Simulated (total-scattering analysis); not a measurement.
# Pair distribution function of liquid Mo

The sample is liquid Mo at 3580 K, 600 atoms in a periodic box. The method: classical molecular dynamics, SNAP potential (Zuo et al., J. Phys. Chem. A 124, 731 (2020)). The density is 9.48 g/cm³, the mean pressure 10.1 GPa. All curves are averages over 8.0 ps. How it was made: 600 atoms placed at random at 9.37 g/cm³, melted at 3910 K for 8 ps, cooled at 100 K/ps.

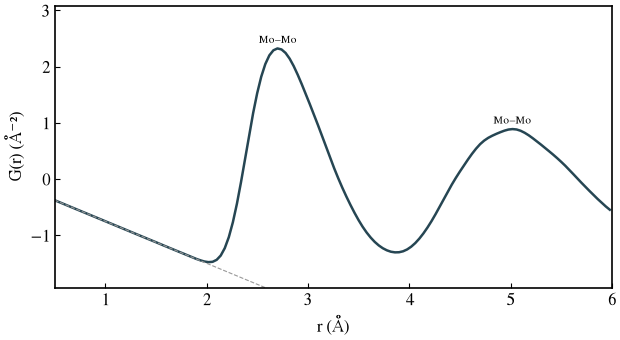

The first peak marks the nearest neighbours, whose g(r) is highest at 2.66 Å; up to the first minimum of g(r), at 3.84 Å, there are 13.4 of them. g(r) is still 0.5 there, so the count depends on where the shell is taken to end. Further peaks are lower, because the order fades with distance. The dashed line is −4πρ₀r, with 0.0595 atoms per Å³; G(r) runs along it at small r, where there are no pairs. The curve includes the broadening of a measurement up to Q = 25 Å⁻¹ with a Lorch window.

Unless a measurement is named, the values are calculated.

The run (LAMMPS, dynamics of 13207 steps in all, Mo, 600 atoms) took 8.2 min on 1 thread of Arm Neoverse V1, shared host.
